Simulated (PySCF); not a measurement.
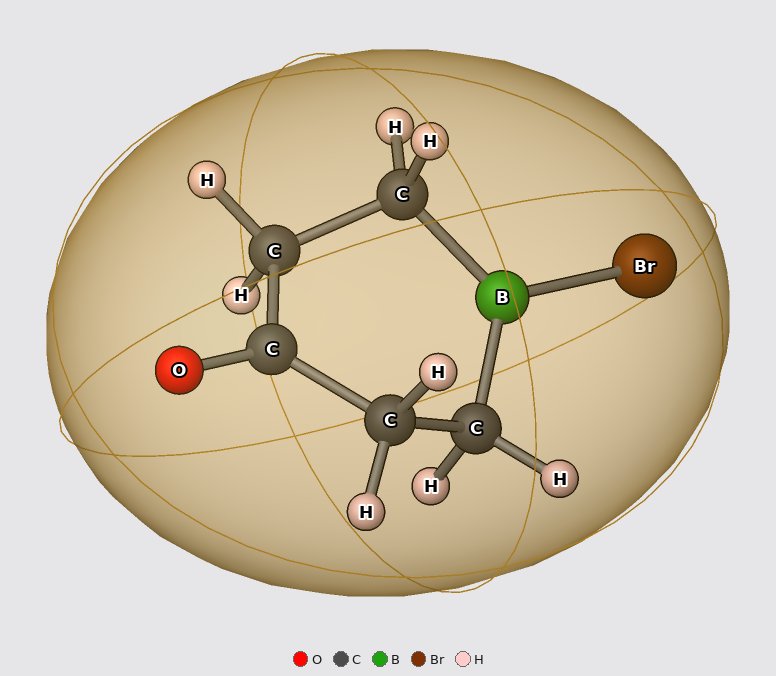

The ellipsoid shows the static dipole polarisability: its half-axes are proportional to the principal values. The geometry was computed by an optimisation with GFN2-xTB. No frequency run is at hand to confirm it as a minimum. Computed with CAM-B3LYP/def2-SVPD (PySCF 2.14.0).

> Give the principal values, the mean and the anisotropy.

Principal values 71.2, 87.1, 116.3 bohr³; mean 91.5 bohr³ (13.56 Å³); anisotropy 39.6 bohr³, so the longest axis is 1.63 times the shortest.

The geometry is semi-empirical. Around B, Br such bond lengths and angles can be off by a tenth of an ångström or more and by several degrees, and values that hang on the shape move with them.

Timing: the TDDFT CAM-B3LYP/def2-SVPD run behind this (16 atoms in its input) needed 2.5 min (wall time) on one thread of Arm Neoverse N1, with a peak memory of 1.2 GiB. The host was shared, so the time is rough.
